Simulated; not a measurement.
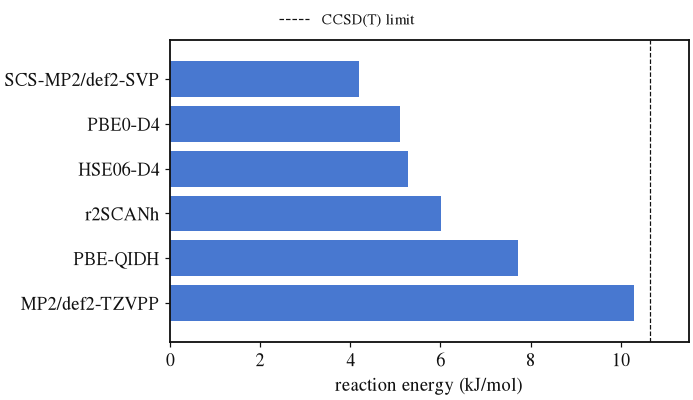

Electronic reaction energy of C₂H₆BBrS (CCB(S)Br) + H₂S (S) → C₂H₇BS₂ (CCB(S)S) + HBr (Br) (SMILES in brackets) at several levels (functionals in def2-TZVPP unless a basis is named), isolated molecules at PBE0-D4 triple-zeta geometries, minima by their frequencies, no zero-point or thermal terms. The line is frozen-core CCSD(T) at the basis limit (MP2 extrapolated from triple and quadruple zeta, plus CCSD(T) less MP2 in a smaller set). PBE-QIDH holds a correlation term that converges slowly with the basis, so part of the distance to the limit is basis error. No dispersion term is added to r2SCANh and PBE-QIDH. The distance of SCS-MP2/def2-SVP and MP2/def2-TZVPP to the limit includes basis error.

**What do zero-point energy and temperature add?**

Zero-point change 0.4 kJ/mol; at 298.15 K and 1 bar the CCSD(T) limit plus thermal terms gives an enthalpy of reaction of 10.5 and a free energy of 15.6 kJ/mol (harmonic PBE0-D4 modes, ideal gas).

**Give the values.**

```csv
level,kJ/mol,less CCSD(T) limit
SCS-MP2/def2-SVP,4.2,−6.5
PBE0-D4,5.1,−5.6
HSE06-D4,5.3,−5.4
r2SCANh,6.0,−4.6
PBE-QIDH,7.7,−2.9
MP2/def2-TZVPP,10.3,−0.4
CCSD(T) limit,10.7,0.0
```

Caveats: no scalar relativity up to krypton; outer-core shells are correlated without core-valence functions, which makes the correlated values less sure; one conformer of each flexible molecule.
